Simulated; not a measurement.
# NaNb: a trial structure relaxed, part 2 of 3

Aim: relax a trial structure of NaNb and see where it ends.

DFT PBE, scalar-relativistic, plane waves, PAW. The steps go on from the part before.

## (5) Final relaxation

The end of the coarse run is made exact in the group found at a tolerance of 0.06 Å and reduced to its primitive cell.

The input, input.yaml:

```yaml
crystal:
  lattice:
    - [0.0, 2.8046724019, 2.8046724019]
    - [2.8046724019, 0.0, 2.8046724019]
    - [2.8046724019, 2.8046724019, 0.0]
  atoms:
    - { symbol: Na, position: [0.0, 0.0, 0.0] }
    - { symbol: Nb, position: [0.5, 0.5, 0.5], spin: 1.24 }
basis:
  ecutwfc: 420
kpoints:
  mp_grid: { grid: [18, 18, 18] }
hamiltonian:
  xc: pbe
scf:
  occupations: { method: gaussian, width: 0.1 }
output:
  forces: true
  stress: true
  eigenvalues: true
  populations: true
  write_density: true
  write_potential: true
  elf: true
  volumetric_format: npy
magnetization:
  spin_polarized: true
relax:
  adjacent_minimum: "off"
  f_tol: 0.01
  max_steps: 80
  cell: { stress_tol: 0.05 }
```

Launch:

```console
$ dft run input.yaml --threads 1 --pin off --max-ram 2048MiB --backend cpu --events-out ev --progress --plain --runs-dir out
```

The log of the run:

```text
Warning: RAYON_NUM_THREADS=1 ignored (pool sized by the plan → 1); use --threads N
Engine: dft, aarch64-unknown-linux-gnu
Pseudopotentials: kind: paw
Pseudopotential: Na, paw, valence charge 9, recommended cutoff 420 eV (normal), Na.paw
Pseudopotential: Nb, paw, valence charge 13, recommended cutoff 420 eV (normal), Nb.paw
Functional definition: PBE
  parameter kappa = 0.804
  parameter beta = 0.06672455060314922
  exchange = pbe_x(kappa = kappa, mu = beta*pi^2/3)
  correlation = pbe_c(beta = beta)
Crystal: 2 atoms, lattice volume = 44.124 Å³
Basis set: ecut = 420 eV, 869 PW (Γ), exchange–correlation on 54×54×54 points (8 copies of the dense FFT grid, shifted against one another)
Bands: 16, of which v1, the nominal top of the filled ones, is band 11 counted from 1 (10 counted from 0)
Symmetry: 48 space group operations
Space group: Fm-3m (ITA 225), of the structure as read, at distance tolerance 3.5e-5 Å
Magnetic group: BNS 225.116 (UNI 1618), of the structure as read, at distance tolerance 3.5e-5 Å
k-points: 195 of 5832
Non-local potential: Na, projectors of the file, l = 0: 3, l = 1: 2, l = 2: 1
Non-local potential: Nb, projectors of the file, l = 0: 3, l = 1: 2, l = 2: 2, l = 3: 1
PAW form: soft (Blöchl's): semilocal exchange-correlation on the pseudo side does not see the compensation charge
PAW one-centre angular grid: Na, 110 points (default); XC on 64 Gauss nodes
PAW one-centre angular grid: Nb, 590 points (default); XC on 64 Gauss nodes
Initial density: superposition of atomic densities (chi_scale 0.1, normalization cell)
Starting moments: Σ|m| = 1.24 μB on 1 of 2 sites
Initial wavefunctions: pseudopotential atomic-orbital guess
Functional: x = pbe(κ = 0.804, μ = 0.2195149727645171), c = pbe(β = 0.06672455060314922)
SCF iter   1: F=—  HF=-6034.409187 eV  |F-HF|=—  |Δ(HF+E_count)|=         —  Δρ=2.77e-2 (↑2.77e-2 ↓2.06e-2)  dr2=1.87e0  dr2_m=1.34e-2  M=1.085 μB ∫|m|=1.085 μB  β_m=0.30  ethr=3.10e-3  ⟨swp⟩=5.1  Hψ=28802  notcnv=0
Mixer restart at iter 1: flushing history
preconditioner: auto → Kerker (q_TF=auto, 2.429 Å⁻¹)  [metal: Δε(μ)=0.002 eV  Ē_g=4.101 eV  σ=0.100 eV  W_gap=0.01  n_scr=14 (ndim 8)  ℏωp=13.7 eV  f_vac=0.000  D(μ)=3.07/eV (n_scr^D=26)]
spin=Collinear: Kerker preconditioning applied to the charge; magnetization (m = ρ↑ − ρ↓) channel mixes plain (no charge-response kernel on spin).
SCF iter   2: F=—  HF=-6034.399285 eV  |F-HF|=—  |Δ(HF+E_count)|=   9.90e-3  Δρ=2.03e-2 (↑2.03e-2 ↓1.57e-2)  dr2=1.04e0  dr2_m=7.37e-3  M=1.053 μB ∫|m|=1.054 μB  β_m=0.65  ethr=3.10e-3  ⟨swp⟩=2.0  Hψ=10923  notcnv=0  defer=164
SCF iter   3: F=—  HF=-6034.203374 eV  |F-HF|=—  |Δ(HF+E_count)|=   1.96e-1  Δρ=4.11e-3 (↑4.11e-3 ↓3.42e-3)  dr2=1.72e-2  dr2_m=3.14e-4  M=0.967 μB ∫|m|=0.971 μB  β_m=0.82  ethr=3.10e-3  ⟨swp⟩=2.3  Hψ=11143  notcnv=0  defer=174
SCF iter   4: F=—  HF=-6034.236317 eV  |F-HF|=—  |Δ(HF+E_count)|=         —  Δρ=1.20e-3 (↑1.20e-3 ↓8.35e-4)  dr2=8.27e-4  dr2_m=2.10e-4  M=0.994 μB ∫|m|=0.996 μB  β_m=0.82  ethr=7.82e-5  ⟨swp⟩=2.1  Hψ=13617  notcnv=0  defer=152
Mixer restart at iter 4: flushing history
SCF iter   5: F=—  HF=-6034.237289 eV  |F-HF|=—  |Δ(HF+E_count)|=   9.72e-4  Δρ=1.35e-3 (↑1.35e-3 ↓9.12e-4)  dr2=2.80e-4  dr2_m=4.57e-4  M=1.035 μB ∫|m|=1.038 μB  β_m=0.91  ethr=3.76e-6  ⟨swp⟩=2.0  Hψ=8979  notcnv=0  defer=152
SCF iter   6: F=—  HF=-6034.237943 eV  |F-HF|=—  |Δ(HF+E_count)|=   6.53e-4  Δρ=1.50e-3 (↑1.50e-3 ↓1.09e-3)  dr2=1.31e-4  dr2_m=6.52e-4  M=1.088 μB ∫|m|=1.091 μB  β_m=0.35  ethr=1.27e-6  ⟨swp⟩=2.0  Hψ=9800  notcnv=0  defer=152
SCF iter   7: F=-6034.238444 eV  HF=-6034.238538 eV  |F-HF|=9.39e-5  |Δ(HF+E_count)|=   5.95e-4  Δρ=1.63e-3 (↑1.63e-3 ↓1.19e-3)  dr2=1.21e-4  dr2_m=7.73e-4  M=1.142 μB ∫|m|=1.144 μB  β_m=0.25  ethr=5.95e-7  ⟨swp⟩=2.0  Hψ=10624  notcnv=0  defer=152
SCF iter   8: F=-6034.239040 eV  HF=-6034.239145 eV  |F-HF|=1.05e-4  |Δ(HF+E_count)|=   6.07e-4  Δρ=1.72e-3 (↑1.72e-3 ↓1.25e-3)  dr2=1.33e-4  dr2_m=8.59e-4  M=1.193 μB ∫|m|=1.195 μB  β_m=0.09  ethr=5.50e-7  ⟨swp⟩=2.0  Hψ=10621  notcnv=0  defer=152
SCF iter   9: F=-6034.239385 eV  HF=-6034.239467 eV  |F-HF|=8.18e-5  |Δ(HF+E_count)|=   3.22e-4  Δρ=1.43e-3 (↑1.43e-3 ↓1.25e-3)  dr2=9.60e-5  dr2_m=6.87e-4  M=1.223 μB ∫|m|=1.225 μB  β_m=0.44  ethr=5.50e-7  ⟨swp⟩=2.0  Hψ=10253  notcnv=0  defer=152
SCF iter  10: F=-6034.241634 eV  HF=-6034.241635 eV  |F-HF|=1.21e-6  |Δ(HF+E_count)|=   2.17e-3  Δρ=1.47e-3 (↑1.47e-3 ↓9.74e-4)  dr2=1.47e-4  dr2_m=5.70e-4  M=1.412 μB ∫|m|=1.414 μB  β_m=0.64  ethr=4.37e-7  ⟨swp⟩=3.5  Hψ=14203  notcnv=0  defer=152
SCF iter  11: F=-6034.242740 eV  HF=-6034.243072 eV  |F-HF|=3.32e-4  |Δ(HF+E_count)|=   1.44e-3  Δρ=1.51e-3 (↑1.25e-3 ↓1.51e-3)  dr2=1.07e-4  dr2_m=7.64e-4  M=1.687 μB ∫|m|=1.689 μB  β_m=0.61  ethr=4.37e-7  ⟨swp⟩=3.0  Hψ=16089  notcnv=0  defer=150
SCF iter  12: F=-6034.242912 eV  HF=-6034.242901 eV  |F-HF|=1.17e-5  |Δ(HF+E_count)|=   1.71e-4  Δρ=5.93e-4 (↑5.93e-4 ↓3.34e-4)  dr2=5.28e-5  dr2_m=7.36e-5  M=1.566 μB ∫|m|=1.568 μB  β_m=0.80  ethr=4.37e-7  ⟨swp⟩=3.2  Hψ=13626  notcnv=0  defer=148
SCF iter  13: F=-6034.243034 eV  HF=-6034.243035 eV  |F-HF|=9.26e-7  |Δ(HF+E_count)|=   1.34e-4  Δρ=1.41e-4 (↑1.41e-4 ↓5.92e-5)  dr2=1.09e-5  dr2_m=1.59e-6  M=1.611 μB ∫|m|=1.613 μB  β_m=0.87  ethr=2.40e-7  ⟨swp⟩=2.0  Hψ=10753  notcnv=0  defer=148
SCF iter  14: F=-6034.243040 eV  HF=-6034.243040 eV  |F-HF|=1.42e-7  |Δ(HF+E_count)|=   5.40e-6  Δρ=2.89e-5 (↑2.89e-5 ↓1.95e-5)  dr2=6.07e-7  dr2_m=5.88e-8  M=1.618 μB ∫|m|=1.620 μB  β_m=0.89  ethr=4.95e-8  ⟨swp⟩=2.0  Hψ=10248  notcnv=0  defer=147
SCF iter  15: F=-6034.243040 eV  HF=-6034.243041 eV  |F-HF|=6.98e-7  |Δ(HF+E_count)|=   2.53e-7  Δρ=6.90e-5 (↑5.22e-5 ↓6.90e-5)  dr2=3.37e-7  dr2_m=1.45e-6  M=1.622 μB ∫|m|=1.624 μB  β_m=0.89  ethr=2.76e-9  ⟨swp⟩=2.0  Hψ=10646  notcnv=0  defer=147
SCF iter  16: F=-6034.243041 eV  HF=-6034.243041 eV  |F-HF|=7.59e-10  |Δ(HF+E_count)|=   6.33e-8  Δρ=5.34e-6 (↑5.34e-6 ↓4.00e-6)  dr2=2.01e-8  dr2_m=2.73e-9  M=1.618 μB ∫|m|=1.620 μB  β_m=0.95  ethr=1.53e-9  ⟨swp⟩=2.0  Hψ=10655  notcnv=0  defer=147
SCF iter  17: F=-6034.243041 eV  HF=-6034.243041 eV  |F-HF|=1.98e-10  |Δ(HF+E_count)|=   7.19e-9  Δρ=1.30e-6 (↑5.84e-7 ↓1.30e-6)  dr2=6.11e-10  dr2_m=3.20e-10  M=1.618 μB ∫|m|=1.620 μB  ethr=9.13e-11  ⟨swp⟩=6.5  Hψ=33684  notcnv=0
at 7 of the mixer's solves, the last at iteration 14, it left a direction of its history that read negative out of its fit and stepped the other way along it
the search or the solves at the SCF's close seem to have found levels that the self-consistency loop had missed (the run counts 2). By its estimate they hold under 1e-12 electrons; where the run keeps them, the occupations were computed again with them
SCF 1 converged in 17 iterations: F = -6034.243041 eV  dr2 = 6.11e-10
relax step   1: F+E_penalty+E_count = -6034.24304065 eV  Δ(F+E_penalty+E_count) = +0.000e0 eV  max|allowed force component| = 4.020e-29 eV/Å  Δτ_max = 0.0000 Å  P = +2.021 GPa  Ω = 44.124 Å³  (17 SCF iters, dr2 threshold 1.00e-7 eV, accepted)
[... 17 lines left out ...]
relax step   2: F+E_penalty+E_count = -6034.25984802 eV  Δ(F+E_penalty+E_count) = -1.681e-2 eV  max|allowed force component| = 2.342e-29 eV/Å  Δτ_max = 0.0000 Å  P = +0.328 GPa  Ω = 46.472 Å³  energy of the carried Pulay correction = -2.294e-4 eV  (8 SCF iters, dr2 threshold 2.00e-7 eV, accepted)
[... 10 lines left out ...]
relax step   3: F+E_penalty+E_count = -6034.26031238 eV  Δ(F+E_penalty+E_count) = -4.644e-4 eV  max|allowed force component| = 1.601e-29 eV/Å  Δτ_max = 0.0000 Å  P = +0.011 GPa  Ω = 46.957 Å³  energy of the carried Pulay correction = -2.752e-4 eV  (5 SCF iters, dr2 threshold 2.00e-7 eV, accepted)
[... 13 lines left out ...]
relax step   4: F+E_penalty+E_count = -6034.26058050 eV  Δ(F+E_penalty+E_count) = -2.681e-4 eV  max|allowed force component| = 8.579e-30 eV/Å  Δτ_max = 0.0000 Å  P = +0.011 GPa  Ω = 46.957 Å³  stress off target by 1.09e-2 GPa  SCF on the basis re-selected at this cell (its energy is not comparable with the rows above)  (8 SCF iters)
basis re-selected at this cell: Δ(F+E_penalty+E_count) = -2.681e-4 eV, ΔP = +0.000 GPa vs the last step (what re-selecting the basis moved, of the pressure what is left beyond the Pulay correction that the steps carried, after the strain that the cell walked since its last selection, with what the two solves' SCF thresholds leave and, on support functions, any second-order correction that the steps lacked; it is no measure of the basis error at this ecutwfc). The dense FFT grid was sized anew with the basis: this SCF ran on 30×30×30 points, the steps before it on 27×27×27, so part of this shift can come from that change (see relax.cell in the input reference). This SCF's stress stands 1.09e-2 GPa from its target on what of the cell is left free (relax.cell.stress_tol is 5.00e-2 GPa) and its largest allowed force component is 8.58e-30 eV/Å (relax.f_tol is 1.00e-2 eV/Å): within both
SCF converged after 8 iterations
Magnetization: 1.9240 μB (11.9620 up, 10.0380 down)
Absolute magnetization: 1.9257 μB (∫|ρ↑−ρ↓|, with the PAW one-centre terms)
Spin contamination: 0.0080 ħ² per cell (⟨S²⟩ above its minimum at these occupations)
Per-site moments (μB) at R_I (Å): [(0.09752407198694435, 1.1811737902374773), (1.3236973995336445, 1.1811737902374773)]
Free energy (F): -6034.260581 eV
Harris-Foulkes:  -6034.260581 eV  (|F-HF|=9.09e-13)
Internal energy: -6034.247868 eV  (E = F + TS)
E sigma→0 (E₀):  -6034.254224 eV
Entropy (-TS):   -0.012712 eV (-6.356 meV/atom)
Fermi energy:    8.125115 eV
--- Per-component energies (eV) ---
  E_band       = -367.932398
  E_kinetic    = 510.039367
  E_local      = -2236.677990  (includes V_loc(G=0)·N_el)
  E_nonlocal   = 239.557171
  E_hartree    = 762.212642
  E_xc         = -210.517218
  E_vxc        = -257.677567  (∫ρ·V_xc dr)
  E_paw        = -3337.266599  (= ΣΔE_a)
  E_vpaw       = -147.598643  (= ΣTr[D̂ρ^β])
  E_aug_tail   = -0.000028  (compensation charges beyond the density's cutoff)
  E_ewald      = -1761.595215
  E_smearing   = -0.012712  (= −TS)
  E_closure    = 0.000000  (closes the sum)
  Σ components = -6034.260581   (vs F -6034.260581, Δ=0.00e0)
--- Forces (eV/Å), atoms counted from 1 ---
  atom   1  Na    -0.00000000     0.00000000     0.00000000
  atom   2  Nb     0.00000000    -0.00000000    -0.00000000
  max |Σ_I F_I| component: 1.65e-29 eV/Å
--- Stress (GPa, compression-positive) ---
        0.010942       0.000000      -0.000000
        0.000000       0.010942       0.000000
       -0.000000       0.000000       0.010942
  P = ⅓ Tr σ = 0.0109 GPa (0.109 kbar)
--- Band table (eV; the first three rows and the last of 390) ---
  k-point 0 ↑: bands = ["-47.4441", "-43.2945", "-23.5372", "-23.5372", "-23.5372", "-15.2401", "-15.2401", "-15.2401", "3.4642", "7.7044", "7.7044", "7.7044", "7.8847", "7.8847", "16.6626", "17.5508"]
  k-point 1 ↑: bands = ["-47.4440", "-43.2945", "-23.5384", "-23.5373", "-23.5373", "-15.2409", "-15.2404", "-15.2404", "3.5154", "7.6813", "7.7227", "7.7227", "7.8835", "7.8835", "16.6878", "17.2942"]
  k-point 2 ↑: bands = ["-47.4436", "-43.2946", "-23.5421", "-23.5378", "-23.5378", "-15.2433", "-15.2415", "-15.2415", "3.6669", "7.6180", "7.7489", "7.7489", "7.9090", "7.9090", "16.3539", "17.0413"]
  k-point 194 ↓: bands = ["-46.5479", "-43.2545", "-22.5530", "-22.5480", "-22.5321", "-15.2117", "-15.2051", "-15.2039", "7.6462", "7.8691", "7.8728", "9.2800", "10.1797", "11.1915", "11.6949", "12.2017"]
--- Relaxed structure (3 steps of the walk, 3 accepted, 1 SCFs on fresh bases) ---
  F+E_penalty+E_count = -6034.26058050 eV   max|allowed force component| = 8.579e-30 eV/Å   (the final SCF, on the basis selected at the relaxed cell)
  cell:  # Å, volume = 46.9569 Å³
    - [7.643058049343385e-35, 2.8634516126969145, 2.8634516126969145]
    - [2.8634516126969145, 1.2993198683883753e-33, 2.8634516126969145]
    - [2.8634516126969145, 2.8634516126969145, 2.292917414803016e-34]
  atoms:
    - { symbol: Na, position: [-5.364736245154357e-36, 8.583577992305653e-36, 7.868279826252804e-36] }
    - { symbol: Nb, position: [0.5, 0.5, 0.5] }
--- Löwdin populations: 2 sites ---
  site symbol       q [e]    m [muB]
     0     Na      8.7681    -0.0207
     1     Nb     13.1087     1.9277
  spilling = 0.005601 (of n_electrons = 22.000000)
```

It took 77 s on 1 thread of Arm Neoverse V1, shared host; peak memory 0.51 GiB.

The steps of the relaxation:

| step | energy from step 1 (eV/cell) | largest force component (eV/Å) | pressure (GPa) | volume (Å³) |
| --- | --- | --- | --- | --- |
| 1 | 0.0000 | 0.0000 | 2.02 | 44.12 |
| 2 | -0.0168 | 0.0000 | 0.33 | 46.47 |
| 3 | -0.0173 | 0.0000 | 0.01 | 46.96 |
| 4 | -0.0175 | 0.0000 | 0.01 | 46.96 |

Step 1 is the start. Step 4 repeats the geometry before it on a plane-wave basis chosen anew for that cell, so its energy need not be comparable with the rows above.

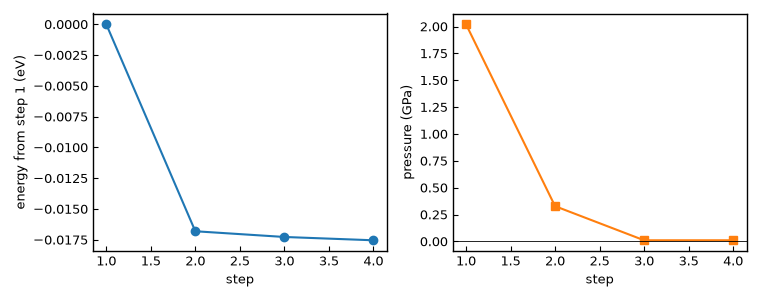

Energy and pressure along the relaxation.

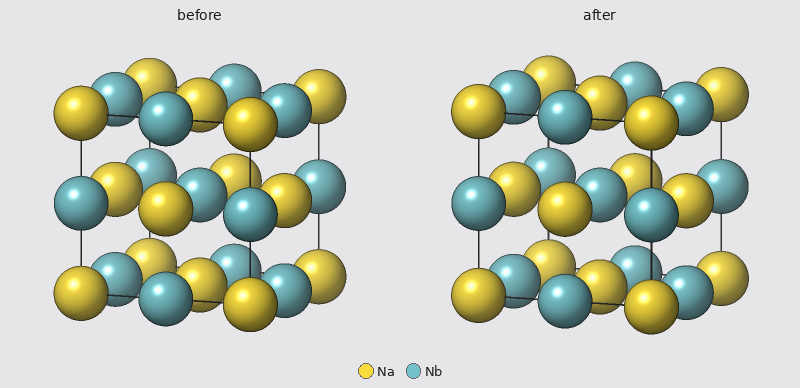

Before and after, at one scale. The change is too small to see at this scale.

Lengths and angles in the start's conventional setting:

|  | before | after | change |
| --- | --- | --- | --- |
| a (Å) | 5.609 | 5.727 | +2.1 % |
| b (Å) | 5.609 | 5.727 | +2.1 % |
| c (Å) | 5.609 | 5.727 | +2.1 % |
| volume (Å³/atom) | 22.06 | 23.48 | +6.4 % |
| shortest distance (Å) | 2.805 | 2.863 | +2.1 % |
| space group (0.01 Å) | Fm-3m | Fm-3m | same |

Forces and stress were held to the start's 48 operations: a distortion of lower symmetry was not tested.

Site by site:

```
atom  moment in the atom's sphere (μB)  Löwdin electrons
 Na1                              0.10              8.77
 Nb2                              1.32             13.11
```

The maps below are laid out on this run's own conventional cell (a, b, c = 5.727, 5.727, 5.727 Å).

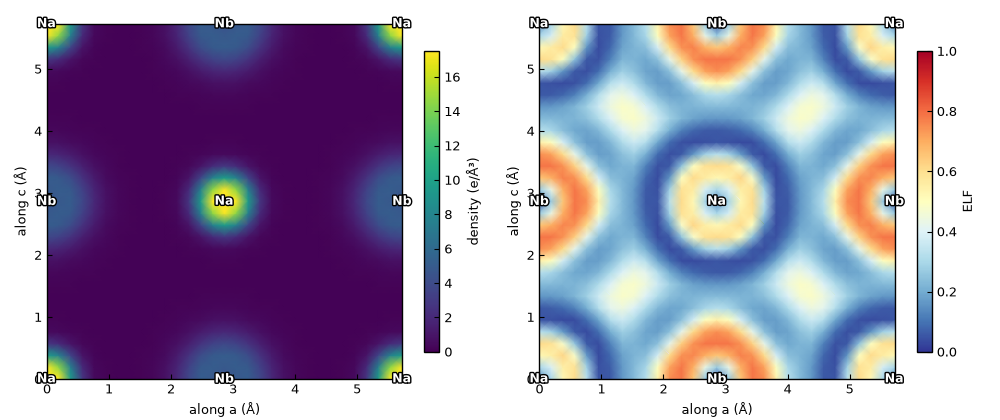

Density (left) and ELF (right) in a lattice plane of the grid's cell (edges 5.73 and 5.73 Å, at 0.000 of the third edge), which holds Na and Nb. Only atoms in the plane are labelled; the density scale stops at 17.50 e/Å³. Both are smooth fields of the valence electrons: close to the nuclei they are not physical.

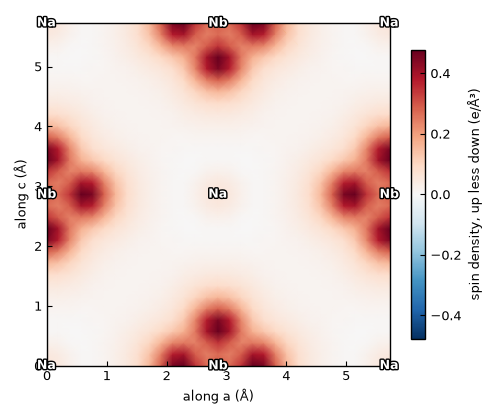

Spin density in a lattice plane of the grid's cell (edges 5.73 and 5.73 Å, at 0.000 of the third edge), which holds Na and Nb.

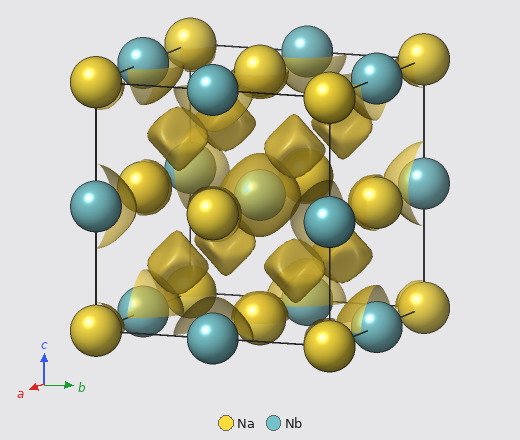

Surface of ELF = 0.53, drawn in one cell.

Maxima of ELF outside the ion cores: 0.59 between the atoms, 2.3 Å from Na.

(Continued in part 3 of 3.)
